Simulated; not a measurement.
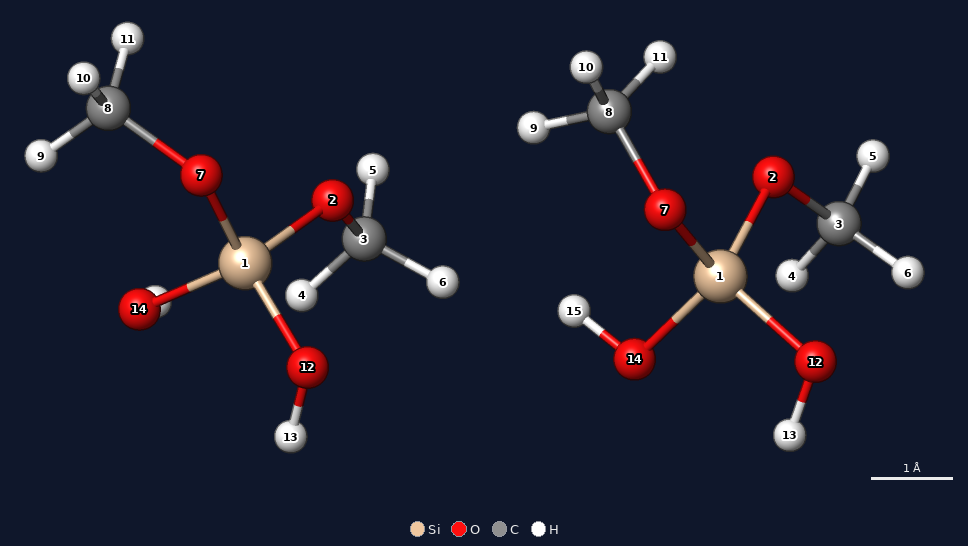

Two geometries of C2H8O4Si, drawn at one scale. One is the start of a relaxation, the other its converged end. The picture is a ball-and-stick view, seen from a free direction.

All numbers below come from an electronic-structure code, RKS r2SCANh-D4/STO-3G. Set-up: no spin polarisation; force threshold 0.02 eV/Å; at most 40 steps.

Which of the two is the end point?

The right one is the relaxed one. The run prepares the start of a later molecular dynamics calculation, from a guessed geometry. After 19 accepted moves (21 points after the start) the energy has fallen by 0.667 eV. Largest force component: 2.5 eV/Å at the start, 0.01 eV/Å at the end. The line search rejected the trial steps at points 9, 11 of the run, counted from 0. The forces were under the threshold at step 10 (counted from 0), but the run went on from there. H15 moves most after the best rigid fit: 1.01 Å. Largest moves by element: H 1.01 Å, O 0.63 Å, C 0.30 Å, Si 0.21 Å. Near-neighbour distances that change, for instance: O2–C3 1.420 → 1.453 Å, Si1–O2 1.680 → 1.707 Å, Si1–O14 1.679 → 1.697 Å, Si1–O12 1.679 → 1.689 Å. Bond angles that change, for instance: Si1–O2–C3 125.0° → 110.6°, Si1–O7–C8 125.0° → 111.9°, Si1–O12–H13 109.5° → 103.3°. Among other motions, groups turn about Si1–O14 by about 70°, Si1–O7 by about 50°, O2–C3 by about 40°. Cost: 2.6 min on 1 thread of Intel(R) Xeon(R) Platinum 8259CL CPU @ 2.50GHz (Skylake/Cascade Lake), on a shared host, peak memory 0.18 GiB.

Limits of the set-up: STO-3G is a minimal basis, so the numbers are rough.
